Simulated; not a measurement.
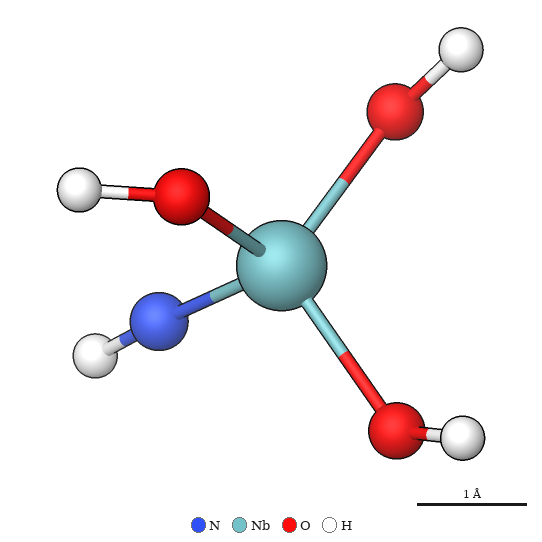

Starting geometry of the run.

Input:

```yaml
crystal:
  periodic: [false, false, false]
  atoms:
    - {symbol: N, position_ang: [-0.180650, 1.384811, -1.120077]}
    - {symbol: Nb, position_ang: [0.021558, -0.006553, -0.086079]}
    - {symbol: O, position_ang: [1.839446, -0.588704, -0.264245]}
    - {symbol: O, position_ang: [-1.233649, -1.334603, -0.665540]}
    - {symbol: O, position_ang: [-0.326720, 0.452765, 1.727080]}
    - {symbol: H, position_ang: [-0.278826, 2.140380, -1.778903]}
    - {symbol: H, position_ang: [2.285306, -1.242415, 0.276756]}
    - {symbol: H, position_ang: [-1.457661, -2.147708, -0.210114]}
    - {symbol: H, position_ang: [-0.580304, 1.295627, 2.104122]}
basis:
  gaussian: {orbitals: def2-SVP}
hamiltonian: {xc: {name: r2SCAN}}
md: {timestep: 1 fs, n_steps: 20, ensemble: nvt_nose_hoover, temperature: 1000, initial_velocities: maxwell_boltzmann, seed: 725}
```

It was started with:

```sh
dft run in.yaml --threads 4 --pin off --events-out ev --progress --plain --max-ram 10444MiB
```

Output (its end):

```
mean field -9242.22924541 eV, -339.6456601609 hartree, gradient 2.6e-5 eV, S^2 0.000000; 1 other end points of the search recorded, 0 dependent functions left out
the calculation of the forces begins
reference -9242.22927406 eV, -339.6456612136 hartree; 24, 24 occupied and 83, 83 virtual orbitals, 1110 factors
md step    20: t =    20.00 fs  T =   469.6 K  F+E_penalty+E_count = -9242.22924541 eV  E_kin = 0.424923 eV  conserved = -9241.81021918 eV  (33 SCF iters)
Total energy: -9242.22927406 eV, -339.6456612136 hartree
Atom 0 at    -0.189623     1.530494    -1.077194 Å, force    -0.423558    -0.401442    -1.555873 eV/Å
Atom 1 at     0.011379     0.040458    -0.105633 Å, force     0.631836    -0.804256     0.644212 eV/Å
Atom 2 at     1.786638    -0.757482    -0.271392 Å, force    -0.088114    -1.603015     1.609125 eV/Å
Atom 3 at    -1.032690    -1.466462    -0.583043 Å, force    -0.863532    -0.290554     0.151429 eV/Å
Atom 4 at    -0.348947     0.390121     1.743001 Å, force    -0.475560     2.522304     0.380946 eV/Å
Atom 5 at    -0.557354     1.726887    -2.049579 Å, force     0.508900     0.156779     1.295887 eV/Å
Atom 6 at     1.864900    -1.600055     0.336136 Å, force    -0.178184     2.315410    -1.690158 eV/Å
Atom 7 at    -1.699968    -2.026493    -0.142241 Å, force     0.399271     0.356531    -0.368565 eV/Å
Atom 8 at    -0.574836     1.354200     2.005241 Å, force     0.488942    -2.251755    -0.467002 eV/Å
Dipole moment:    -0.460309    -0.262415     0.291717 e Å
```

The calculation finished and met its thresholds.

Cost: the run behind this (9 atoms in its input) took 23 s of wall time on 4 threads of Intel Xeon 6975P-C. The host was shared with other jobs. The program was a development build.
